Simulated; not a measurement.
**Geometry relaxation of TiHCl₃O**

The run: geometry relaxation of TiHCl₃O, SMILES Cl[Ti](Cl)(Cl)O. Method and program: B3LYP/def2-SVP, RKS.

The geometry comes from this level: PBE0-D4/def2-TZVP. Figures and captions count atoms from 1; the log counts them from 0 in places.

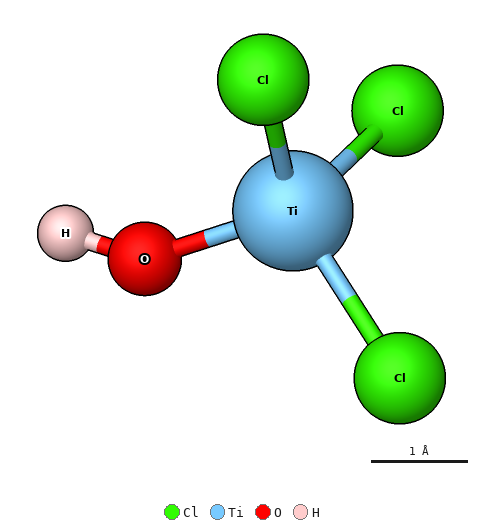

Figure 1. The input geometry (ball-and-stick view, seen at a tilt). Sticks mark near contacts.

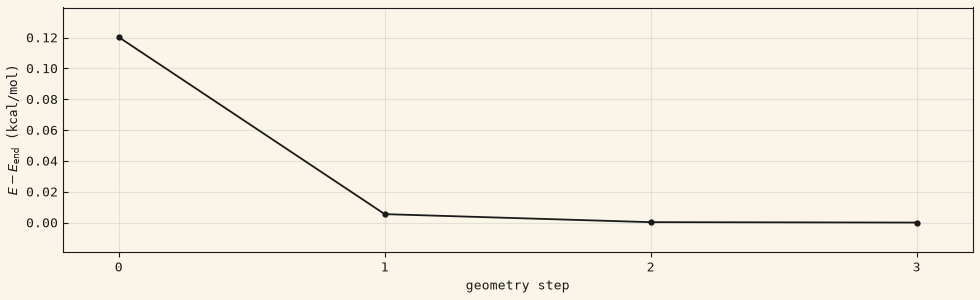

Figure 2. Progress of the relaxation, step by step (the first geometry is step 0 here and step 1 in the log).

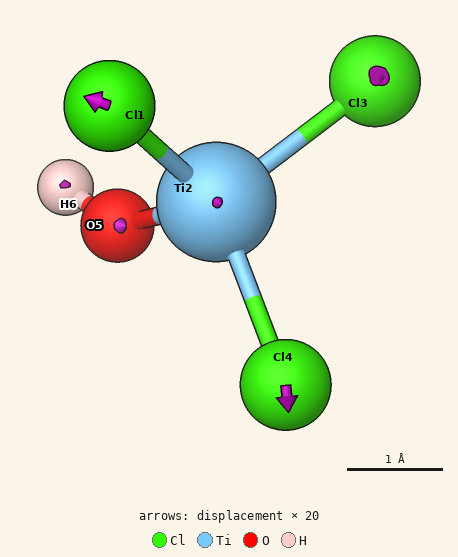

Figure 3. The starting structure with the displacements as pink arrows, magnified 20 times (ball-and-stick view, seen at a tilt). The two geometries are laid on each other by the best rigid fit. After 3 geometry steps the energy has fallen by 0.12 kcal/mol. Largest force component: 0.39 eV/Å at the start, 0.0034 eV/Å at the end. The largest moves after the best rigid fit, 0.015 Å, are those of Cl1, Cl3 and Cl4. By element the largest moves are Cl 0.015 Å, O 0.007 Å, H 0.004 Å, Ti 0.004 Å. Among the contacts that change: Cl1–Ti2 2.179 → 2.190 Å, O5–H6 0.958 → 0.966 Å. (Atoms are counted from 1 in the order of the input.)

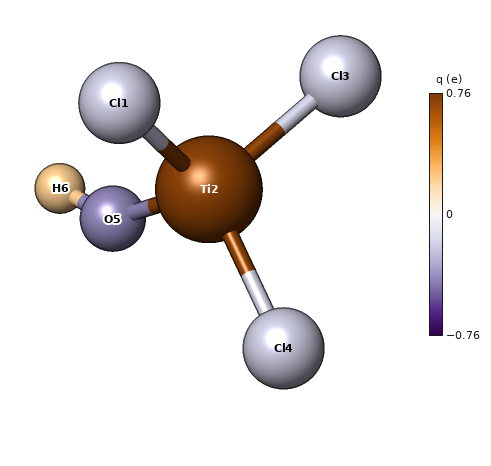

Figure 4. Mulliken charges, as the colour of each atom (ball-and-stick view, seen at a tilt; atoms are numbered from 1 in the order of the input). By element: Cl −0.18, Ti +0.72, O −0.40 and H +0.22 e.

The input that produced these results follows, with the program's output.

Input file
```yaml
crystal:
  periodic: [false, false, false]
  atoms:
    - {symbol: Cl, position_ang: [-1.629250, -0.831330, 1.360800]}
    - {symbol: Ti, position_ang: [-0.080580, -0.347470, -0.093680]}
    - {symbol: Cl, position_ang: [1.757320, -1.362960, 0.488070]}
    - {symbol: Cl, position_ang: [-0.693400, -0.978720, -2.087950]}
    - {symbol: O, position_ang: [0.191890, 1.375840, -0.087440]}
    - {symbol: H, position_ang: [0.454040, 2.144630, 0.420190]}
basis:
  gaussian: {orbitals: def2-SVP}
hamiltonian: {xc: {name: B3LYP}}
relax: {}
```

Launch command:
```bash
dft run input.yaml --threads 1 --pin off --max-ram 3480MiB --events-out events.jsonl --progress --plain --runs-dir runs
```

What the program printed
```
The last accepted step is kept in runs//last_step.txt (removed where the run ends without a failure and the disk answers)
Functional definition: B3LYP
  name "B3LYP"
  parameter a0 = 0.2
  parameter ax = 0.72
  parameter ac = 0.81
  exchange = (1 - a0 - ax)*slater_x + ax*b88_x + a0*exact_x
  correlation = (1 - ac)*vwn_rpa_c + ac*lyp_c
1108 factors; integrals over basis functions are off by at most 3.0e-4 eV
mean field evaluation 1: about -62731.7900 eV, gradient 6.1e1 eV
mean field evaluation 2: about -62506.3079 eV, gradient 3.4e2 eV
mean field evaluation 4: about -62736.3760 eV, gradient 3.3e1 eV
mean field evaluation 8: about -62738.8296 eV, gradient 2.0e-1 eV
mean field evaluation 16: about -62738.8554 eV, gradient 7.6e-5 eV
mean field -62738.85540289 eV, -2305.6104101327 hartree, gradient 7.6e-5 eV, S^2 0.000000; 0 other end points of the search recorded, 0 dependent functions left out
the calculation of the forces begins
reference -62738.85575939 eV, -2305.6104232338 hartree; 41, 41 occupied and 63, 63 virtual orbitals, 1108 factors
relax step   1: F+E_penalty+E_count = -62738.85540289 eV  Δ(F+E_penalty+E_count) = +0.000e0 eV  max|allowed force component| = 3.869e-1 eV/Å  Δτ_max = 0.0000 Å  (29 SCF iters, accepted)
these checks for a lower state are left out or cut short: starts, cluster_reference, orbital_swaps, neighbouring_geometries, increment
1108 factors; integrals over basis functions are off by at most 3.0e-4 eV
mean field -62738.86038047 eV, -2305.6105930553 hartree, gradient 1.8e-5 eV, S^2 0.000000; 0 other end points of the search recorded, 0 dependent functions left out
the calculation of the forces begins
reference -62738.86073726 eV, -2305.6106061671 hartree; 41, 41 occupied and 63, 63 virtual orbitals, 1108 factors
relax step   2: F+E_penalty+E_count = -62738.86038047 eV  Δ(F+E_penalty+E_count) = -4.978e-3 eV  max|allowed force component| = 1.451e-1 eV/Å  Δτ_max = 0.0124 Å  (34 SCF iters, accepted)
these checks for a lower state are left out or cut short: starts, cluster_reference, orbital_swaps, neighbouring_geometries, increment
1108 factors; integrals over basis functions are off by at most 3.0e-4 eV
mean field -62738.86060601 eV, -2305.6106013439 hartree, gradient 1.2e-5 eV, S^2 0.000000; 0 other end points of the search recorded, 0 dependent functions left out
the calculation of the forces begins
reference -62738.86096281 eV, -2305.6106144558 hartree; 41, 41 occupied and 63, 63 virtual orbitals, 1108 factors
relax step   3: F+E_penalty+E_count = -62738.86060601 eV  Δ(F+E_penalty+E_count) = -2.255e-4 eV  max|allowed force component| = 2.086e-2 eV/Å  Δτ_max = 0.0033 Å  (28 SCF iters, accepted)
these checks for a lower state are left out or cut short: starts, cluster_reference, orbital_swaps, neighbouring_geometries, increment
1108 factors; integrals over basis functions are off by at most 3.1e-4 eV
mean field evaluation 32: about -62738.8351 eV, gradient 1.7e-1 eV
mean field -62738.86061698 eV, -2305.6106017471 hartree, gradient 6.8e-5 eV, S^2 0.000000; 0 other end points of the search recorded, 0 dependent functions left out
the calculation of the forces begins
reference -62738.86097377 eV, -2305.6106148587 hartree; 41, 41 occupied and 63, 63 virtual orbitals, 1108 factors
relax step   4: F+E_penalty+E_count = -62738.86061698 eV  Δ(F+E_penalty+E_count) = -1.097e-5 eV  max|allowed force component| = 3.358e-3 eV/Å  Δτ_max = 0.0011 Å  (22 SCF iters, accepted)
1108 factors; integrals over basis functions are off by at most 3.1e-4 eV
mean field -62738.86061698 eV, -2305.6106017471 hartree, gradient 6.8e-5 eV, S^2 0.000000; 1 other end points of the search recorded, 0 dependent functions left out
the calculation of the forces begins
reference -62738.86097377 eV, -2305.6106148587 hartree; 41, 41 occupied and 63, 63 virtual orbitals, 1108 factors
Total energy: -62738.86097377 eV, -2305.6106148587 hartree
Atom 0 at    -1.638435    -0.824203     1.370665 Å, force     0.000177     0.000370     0.000105 eV/Å
Atom 1 at    -0.081467    -0.351174    -0.095330 Å, force    -0.000227    -0.002378     0.000373 eV/Å
Atom 2 at     1.771710    -1.359875     0.491830 Å, force     0.000043     0.000185     0.000131 eV/Å
Atom 3 at    -0.697094    -0.977167    -2.102712 Å, force     0.000005     0.000127     0.000115 eV/Å
Atom 4 at     0.191031     1.368749    -0.088840 Å, force     0.000207     0.003358    -0.002084 eV/Å
Atom 5 at     0.454276     2.143659     0.424377 Å, force    -0.000206    -0.001661     0.001360 eV/Å
Dipole moment:     0.134073     0.520347     0.188074 e Å
```

Trajectory as extended XYZ (Å, eV, eV/Å), 4 frames, from step=1 to step=4
```
6
Properties=species:S:1:pos:R:3:forces:R:3 step=1 energy=-62738.85540
Cl   -1.6293   -0.8313    1.3608   -0.1357  -0.0279   0.1286
Ti   -0.0806   -0.3475   -0.0937    0.0285   0.1894  -0.0046
Cl    1.7573   -1.3630    0.4881    0.1655  -0.0747   0.0510
Cl   -0.6934   -0.9787   -2.0880   -0.0527  -0.0438  -0.1772
O     0.1919    1.3758   -0.0874   -0.1231  -0.3869  -0.2267
H     0.4540    2.1446    0.4202    0.1174   0.3440   0.2290
6
Properties=species:S:1:pos:R:3:forces:R:3 step=2 energy=-62738.86038
Cl   -1.6379   -0.8279    1.3689   -0.0083   0.0026   0.0101
Ti   -0.0812   -0.3499   -0.0943    0.0101   0.0672  -0.0026
Cl    1.7693   -1.3626    0.4909    0.0124  -0.0009   0.0047
Cl   -0.6966   -0.9785   -2.0999   -0.0032   0.0004  -0.0123
O     0.1915    1.3725   -0.0883   -0.0378  -0.1451  -0.0546
H     0.4549    2.1464    0.4228    0.0267   0.0758   0.0547
6
Properties=species:S:1:pos:R:3:forces:R:3 step=3 energy=-62738.86061
Cl   -1.6384   -0.8251    1.3704    0.0002   0.0009   0.0001
Ti   -0.0815   -0.3512   -0.0953    0.0036   0.0209   0.0019
Cl    1.7713   -1.3604    0.4918    0.0003   0.0008   0.0000
Cl   -0.6971   -0.9776   -2.1024   -0.0001   0.0005  -0.0005
O     0.1910    1.3696   -0.0887   -0.0031  -0.0185  -0.0022
H     0.4546    2.1447    0.4241   -0.0009  -0.0046   0.0007
6
Properties=species:S:1:pos:R:3:forces:R:3 step=4 energy=-62738.86062
Cl   -1.6384   -0.8242    1.3707    0.0002   0.0004   0.0001
Ti   -0.0815   -0.3512   -0.0953   -0.0002  -0.0024   0.0004
Cl    1.7717   -1.3599    0.4918    0.0000   0.0002   0.0001
Cl   -0.6971   -0.9772   -2.1027    0.0000   0.0001   0.0001
O     0.1910    1.3687   -0.0888    0.0002   0.0034  -0.0021
H     0.4543    2.1437    0.4244   -0.0002  -0.0017   0.0014
```

Summary

| quantity | value |
| --- | --- |
| outcome | converged |
| total energy | −2305.610615 hartree |
| basis functions | 104 |
| largest force | 0.004 eV/Å |
| SCF solution under orbital rotations | stable |
| dipole moment | 2.73 D |
| hardware | 1 thread of Arm Neoverse V2, 24 GiB of memory available, shared host |
| wall time | 29 s |
| peak memory | 0.26 GiB |
